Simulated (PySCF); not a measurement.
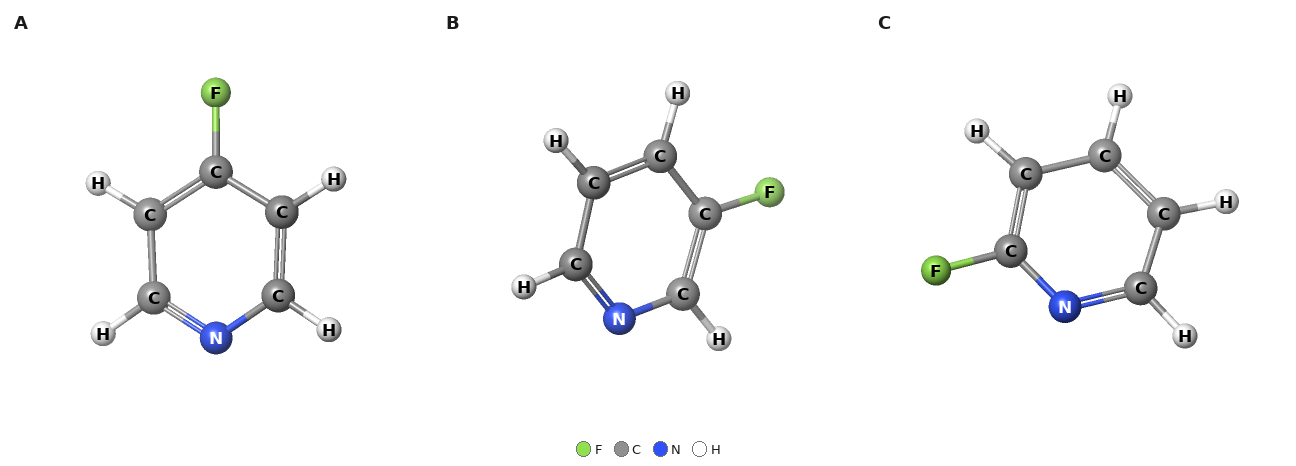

3 stationary structures of one formula. Geometries: PBE0-D3(BJ)/def2-SVP. Electronic energies: PBE0-D3(BJ)/def2-SVP (PySCF 2.14.0), without zero-point energy. No frequency run is at hand to confirm each as a minimum.

> How are they related?

They are constitutional isomers of C5H4FN: A `Fc1ccncc1`, B `Fc1cccnc1`, C `Fc1ccccn1`.

> Which structure is the most stable?

C is lowest; A lies 0.228 eV above it, B lies 0.313 eV above it.

Run times: 3 timed runs behind this (PBE0-D3(BJ)/def2-SVP geometry optimisation; inputs of 11 atoms) needed 24 to 37 s of wall time each, on one thread (processor not recorded).
